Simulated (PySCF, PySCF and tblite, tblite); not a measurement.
# C₃H₄BrF₃: conformers and averaged spectra

Aim: find the conformers of C₃H₄BrF₃ (`FC(F)(F)CCBr`), weigh them, and average their properties.

Computed with tblite 0.8.0 (tight binding) and PySCF 2.14.0 (DFT, with response routines of our own); each step states its level. Atoms count from 0 throughout.

## 1. The starting structure

11 atoms, charge 0, multiplicity 1; geometry from: MMFF94s geometry.

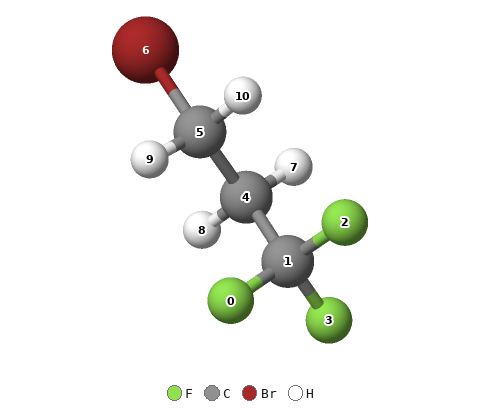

The starting geometry (fluorine green, carbon grey, bromine red, hydrogen white), atoms numbered.

## 2. GFN2-xTB relaxation, conformer 1

Job settings and geometry (Å):

```
{"job": {"xc": "GFN2-xTB", "basis": "xTB", "kind": "relax"}, "charge": 0, "multiplicity": 1}
F     -1.613800     1.180600     0.184600
C     -1.298300    -0.120800     0.156400
F     -1.280400    -0.575300     1.443300
F     -2.266200    -0.777400    -0.507400
C      0.044100    -0.343300    -0.484100
C      1.117700     0.403100     0.262800
Br     2.846700     0.117600    -0.600200
H      0.274000    -1.410000    -0.515300
H      0.004300    -0.001700    -1.530600
H      0.952000     1.483300     0.272100
H      1.225500     0.046500     1.292400
```

Launch:

```
> OMP_NUM_THREADS=1 python ens_run.py task.json out
```

One launch serves the whole session.

Output:

```text
step      E/eV     max force
  0    -728.04250    0.875
  1    -728.06741    0.415
  2    -728.07799    0.273
  3    -728.08174    0.122
  4    -728.08259    0.109
  5    -728.08308    0.090
  6    -728.08369    0.094
  7    -728.08413    0.062
  8    -728.08441    0.042
  9    -728.08457    0.034
 10    -728.08457    0.034
 11    -728.08463    0.027
 12    -728.08472    0.021
 13    -728.08475    0.016
 14    -728.08477    0.015
 15    -728.08478    0.013
 16    -728.08479    0.008
 17    -728.08480    0.007
 18    -728.08480    0.006
 19    -728.08481    0.005
 20    -728.08481    0.003
```

The energy fell by 0.042 eV, and the atoms moved 0.02 Å (root mean square).

GFN2-xTB relaxation, conformer 2:

Job settings and geometry (Å):

```
{"job": {"xc": "GFN2-xTB", "basis": "xTB", "kind": "relax"}, "charge": 0, "multiplicity": 1}
F     -1.620100    -0.908100     0.711900
C     -1.262300     0.197200     0.008800
F     -2.199100     0.417000    -0.912500
F     -1.259900     1.248500     0.854500
C      0.083100    -0.017700    -0.637200
C      1.170000    -0.355200     0.347500
Br     1.894700     1.247900     1.189900
H     -0.011600    -0.850100    -1.339300
H      0.350500     0.861000    -1.241600
H      0.834600    -1.023300     1.152200
H      2.025600    -0.814600    -0.159900
```

Output:

```text
step      E/eV     max force
  0    -727.96055    0.792
  1    -727.98363    0.342
  2    -727.99406    0.266
  3    -727.99877    0.155
  4    -728.00009    0.107
  5    -728.00090    0.086
  6    -728.00153    0.084
  7    -728.00184    0.041
  8    -728.00197    0.031
  9    -728.00197    0.031
 10    -728.00201    0.028
 11    -728.00211    0.015
 12    -728.00213    0.017
 13    -728.00218    0.017
 14    -728.00220    0.011
 15    -728.00222    0.010
 16    -728.00223    0.011
 17    -728.00225    0.015
 18    -728.00226    0.014
 19    -728.00228    0.013
 20    -728.00230    0.014
 21    -728.00234    0.021
 22    -728.00239    0.025
 23    -728.00244    0.022
 24    -728.00249    0.023
 25    -728.00255    0.028
 26    -728.00262    0.028
 27    -728.00270    0.026
 28    -728.00277    0.023
 29    -728.00283    0.019
 30    -728.00290    0.027
 31    -728.00295    0.031
 32    -728.00300    0.021
 33    -728.00303    0.012
 34    -728.00305    0.012
 35    -728.00307    0.015
 36    -728.00308    0.010
 37    -728.00309    0.008
 38    -728.00310    0.009
 39    -728.00311    0.015
 40    -728.00313    0.018
 41    -728.00314    0.014
 42    -728.00315    0.008
 43    -728.00316    0.009
 44    -728.00317    0.011
 45    -728.00318    0.018
 46    -728.00320    0.017
 47    -728.00322    0.013
 48    -728.00324    0.011
 49    -728.00325    0.012
 50    -728.00327    0.013
 51    -728.00328    0.011
 52    -728.00329    0.013
 53    -728.00330    0.011
 54    -728.00331    0.009
 55    -728.00332    0.008
 56    -728.00333    0.007
 57    -728.00333    0.005
 58    -728.00333    0.005
 59    -728.00334    0.004
```

The energy fell by 0.043 eV, and the atoms moved 0.06 Å (root mean square).

## 3. DFT optimisation, start 1: PBE0-D3(BJ)/def2-SVP

Job settings and geometry (Å):

```
{"job": {"kind": "geom", "xc": "PBE0", "basis": "def2-SVP", "d3": "d3bj", "grid": 1, "maxiter": 40}, "charge": 0, "multiplicity": 1}
F     -1.633435     1.167374     0.195120
C     -1.290676    -0.128852     0.158024
F     -1.311156    -0.563879     1.426706
F     -2.270584    -0.770685    -0.487805
C      0.060125    -0.345777    -0.500055
C      1.140990     0.404734     0.262098
Br     2.870632     0.130643    -0.587709
H      0.260486    -1.419958    -0.508653
H     -0.009067     0.007282    -1.531881
H      0.956370     1.478832     0.262040
H      1.231740     0.042957     1.286150
```

Output:

```text
step      E/eV     max force
  0    -81337.47475   0.8249
  1    -81337.48940   0.2441
  2    -81337.49057   0.0336
  3    -81337.49060   0.0090
```

Run time: 49 s. Hardware: 1 thread of Arm Neoverse N1, shared host; peak memory 0.53 GiB.

Relaxing gained 0.016 eV and moved the atoms by 0.02 Å on average (rms).

## 4. DFT optimisation, start 2: PBE0-D3(BJ)/def2-SVP

Job settings and geometry (Å):

```
{"job": {"kind": "geom", "xc": "PBE0", "basis": "def2-SVP", "d3": "d3bj", "grid": 1, "maxiter": 40}, "charge": 0, "multiplicity": 1}
F     -1.607483    -0.830173     0.783317
C     -1.247040     0.209113     0.012231
F     -2.217655     0.360426    -0.901925
F     -1.277774     1.293201     0.788044
C      0.097223    -0.027587    -0.658344
C      1.196801    -0.365934     0.336465
Br     1.851026     1.214042     1.284707
H     -0.042104    -0.866252    -1.346083
H      0.345579     0.864742    -1.237469
H      0.847340    -1.066883     1.094090
H      2.059513    -0.782024    -0.180997
```

Output:

```text
step      E/eV     max force
  0    -81337.41893   0.9266
  1    -81337.44086   0.3584
  2    -81337.43663   0.4075
  3    -81337.44625   0.0520
  4    -81337.44657   0.0275
  5    -81337.44670   0.0309
  6    -81337.44680   0.0108
```

It took 86 s on 1 thread of Arm Neoverse N1, shared host; peak memory 0.54 GiB.

Relaxing gained 0.028 eV and moved the atoms by 0.08 Å on average (rms).

## 5. Shieldings, conformer 1: PBE0/pcSseg-1

Job settings and geometry (Å):

```
{"job": {"xc": "PBE0", "basis": "pcSseg-1", "kind": "nmr", "pop": true}, "charge": 0, "multiplicity": 1}
F     -1.644015     1.164464     0.184295
C     -1.300197    -0.128571     0.159443
F     -1.311966    -0.565505     1.423932
F     -2.251979    -0.785762    -0.503437
C      0.050297    -0.332957    -0.482737
C      1.148728     0.400702     0.256575
Br     2.866379     0.123604    -0.594282
H      0.247672    -1.414513    -0.503414
H     -0.019674     0.012874    -1.524086
H      0.973338     1.483515     0.268146
H      1.246841     0.044821     1.289599
```

Output:

```text
coarse grid: 48664 points
cycle   1  E = -2989.2751617094  dE = -2.424e-01  |g| = 1.081e+00  |ddm| = 2.957e+00
cycle   2  E = -2989.1691761018  dE =  1.060e-01  |g| = 1.277e+00  |ddm| = 1.001e+00
cycle   3  E = -2989.4008099744  dE = -2.316e-01  |g| = 1.817e-01  |ddm| = 6.560e-01
cycle   4  E = -2989.4048642455  dE = -4.054e-03  |g| = 4.763e-02  |ddm| = 1.002e-01
cycle   5  E = -2989.4051496202  dE = -2.854e-04  |g| = 1.025e-02  |ddm| = 3.893e-02
cycle   6  E = -2989.4051745946  dE = -2.497e-05  |g| = 3.036e-03  |ddm| = 1.212e-02
cycle   7  E = -2989.4051768203  dE = -2.226e-06  |g| = 8.124e-04  |ddm| = 2.939e-03
final grid: 103000 points
cycle   8  E = -2989.4051296051  dE =  6.550e-08  |g| = 1.002e-03  |ddm| = 1.457e-03
cycle   9  E = -2989.4051294277  dE =  1.774e-07  |g| = 1.332e-03  |ddm| = 1.673e-03
cycle  10  E = -2989.4051298319  dE = -4.042e-07  |g| = 1.081e-04  |ddm| = 1.008e-03
cycle  11  E = -2989.4051298344  dE = -2.585e-09  |g| = 8.092e-06  |ddm| = 9.374e-05
cycle  12  E = -2989.4051298345  dE = -2.183e-11  |g| = 3.611e-06  |ddm| = 9.214e-06
converged SCF energy = -2989.4051298345

GIAO shielding tensors (ppm)
atom      isotropic    diamagn.    paramagn.     s11        s22        s33       span
  0 F      263.268     473.955    -210.688    173.435    273.003    343.366    169.931
  1 C       54.767     240.973    -186.206     53.041     53.597     57.662      4.621
  2 F      263.138     473.996    -210.857    173.308    273.123    342.984    169.676
  3 F      253.264     471.212    -217.948    168.170    250.715    340.908    172.737
  4 C      143.302     250.261    -106.959    118.163    136.635    175.109     56.946
  5 C      150.635     244.685     -94.050    123.735    149.623    178.548     54.813
  6 Br    2319.545    3120.727    -801.182   1858.815   2069.779   3030.040   1171.226
  7 H       29.041      29.337      -0.296     24.173     30.543     32.408      8.235
  8 H       29.050      29.328      -0.278     24.166     30.574     32.411      8.245
  9 H       27.958      28.277      -0.319     20.333     28.658     34.882     14.548
 10 H       27.954      28.276      -0.322     20.328     28.655     34.880     14.552
```

Wall time 28 s (1 thread of Arm Neoverse N1, shared host); peak memory 0.96 GiB.

Key values: HOMO -8.26 eV, LUMO -0.30 eV; dipole 0.35 D.

## 6. Single-point energy, conformer 1: PBE0/def2-TZVP

Changed since step 5:

```diff
@@ -1,2 +1,2 @@
-{"job": {"xc": "PBE0", "basis": "pcSseg-1", "kind": "nmr", "pop": true}, "charge": 0, "multiplicity": 1}
+{"job": {"xc": "PBE0", "basis": "def2-TZVP", "kind": "sp"}, "charge": 0, "multiplicity": 1}
 F     -1.644015     1.164464     0.184295
```

Output:

```text
coarse grid: 48664 points
cycle   1  E = -2989.7657951016  dE = -8.626e-02  |g| = 9.087e-01  |ddm| = 2.707e+00
cycle   2  E = -2989.6432621495  dE =  1.225e-01  |g| = 1.309e+00  |ddm| = 9.731e-01
cycle   3  E = -2989.8915467619  dE = -2.483e-01  |g| = 8.596e-02  |ddm| = 5.666e-01
cycle   4  E = -2989.8923466709  dE = -7.999e-04  |g| = 3.173e-02  |ddm| = 6.302e-02
cycle   5  E = -2989.8925243265  dE = -1.777e-04  |g| = 9.234e-03  |ddm| = 2.778e-02
cycle   6  E = -2989.8925448840  dE = -2.056e-05  |g| = 2.712e-03  |ddm| = 8.883e-03
cycle   7  E = -2989.8925466463  dE = -1.762e-06  |g| = 4.527e-04  |ddm| = 2.038e-03
final grid: 103000 points
cycle   8  E = -2989.8925775962  dE = -1.430e-08  |g| = 5.402e-04  |ddm| = 2.445e-03
cycle   9  E = -2989.8925775458  dE =  5.046e-08  |g| = 7.230e-04  |ddm| = 8.607e-04
cycle  10  E = -2989.8925776584  dE = -1.127e-07  |g| = 6.540e-05  |ddm| = 5.023e-04
cycle  11  E = -2989.8925776594  dE = -9.622e-10  |g| = 5.995e-06  |ddm| = 5.026e-05
converged SCF energy = -2989.8925776594
```

It took 24 s on 1 thread of Arm Neoverse N1, shared host; peak memory 1 GiB.

This run: HOMO -8.28 eV, LUMO -0.32 eV; dipole 0.32 D.

## 7. Shieldings, conformer 2: PBE0/pcSseg-1

Job settings and geometry (Å):

```
{"job": {"xc": "PBE0", "basis": "pcSseg-1", "kind": "nmr", "pop": false}, "charge": 0, "multiplicity": 1}
F     -1.589195    -0.759052     0.854283
C     -1.261005     0.230757     0.013942
F     -2.211016     0.291604    -0.924821
F     -1.304653     1.370079     0.700769
C      0.083482    -0.021074    -0.627842
C      1.206406    -0.363241     0.325447
Br     1.826423     1.137690     1.388474
H     -0.061522    -0.876945    -1.306753
H      0.332760     0.851107    -1.249566
H      0.901957    -1.144141     1.033637
H      2.081790    -0.714114    -0.233536
```

Output:

```text
coarse grid: 48664 points
cycle   1  E = -2989.2732138184  dE = -2.416e-01  |g| = 1.079e+00  |ddm| = 2.922e+00
cycle   2  E = -2989.1695650391  dE =  1.036e-01  |g| = 1.272e+00  |ddm| = 1.001e+00
cycle   3  E = -2989.3986603862  dE = -2.291e-01  |g| = 1.807e-01  |ddm| = 6.499e-01
cycle   4  E = -2989.4027463653  dE = -4.086e-03  |g| = 4.464e-02  |ddm| = 9.681e-02
cycle   5  E = -2989.4030027538  dE = -2.564e-04  |g| = 1.041e-02  |ddm| = 3.545e-02
cycle   6  E = -2989.4030292769  dE = -2.652e-05  |g| = 2.730e-03  |ddm| = 1.219e-02
cycle   7  E = -2989.4030310622  dE = -1.785e-06  |g| = 9.270e-04  |ddm| = 2.808e-03
final grid: 103000 points
cycle   8  E = -2989.4030331089  dE =  9.228e-08  |g| = 1.193e-03  |ddm| = 1.855e-03
cycle   9  E = -2989.4030328165  dE =  2.924e-07  |g| = 1.624e-03  |ddm| = 2.036e-03
cycle  10  E = -2989.4030334375  dE = -6.210e-07  |g| = 1.203e-04  |ddm| = 1.243e-03
cycle  11  E = -2989.4030334408  dE = -3.298e-09  |g| = 9.769e-06  |ddm| = 1.066e-04
cycle  12  E = -2989.4030334408  dE = -2.410e-11  |g| = 4.181e-06  |ddm| = 1.117e-05
converged SCF energy = -2989.4030334408

GIAO shielding tensors (ppm)
atom      isotropic    diamagn.    paramagn.     s11        s22        s33       span
  0 F      266.808     473.938    -207.131    176.158    277.833    346.432    170.274
  1 C       53.899     240.447    -186.547     51.787     53.253     56.657      4.870
  2 F      249.999     471.461    -221.463    163.968    245.282    340.746    176.778
  3 F      255.915     472.878    -216.963    174.952    266.348    326.445    151.493
  4 C      145.257     249.818    -104.560    135.326    142.718    157.729     22.403
  5 C      150.562     244.498     -93.935    123.365    152.215    176.108     52.743
  6 Br    2304.700    3121.586    -816.886   1800.655   2100.957   3012.489   1211.834
  7 H       29.128      29.462      -0.334     24.012     28.240     35.132     11.120
  8 H       29.117      28.983       0.134     25.099     28.814     33.438      8.338
  9 H       27.769      28.235      -0.466     21.770     26.738     34.798     13.028
 10 H       27.947      27.843       0.105     20.171     27.358     36.313     16.142
```

It took 26 s on 1 thread of Arm Neoverse N1, shared host; peak memory 1.1 GiB.

This run: HOMO -8.10 eV, LUMO -0.12 eV; dipole 2.76 D.

(Continued in part 2 of 2.)
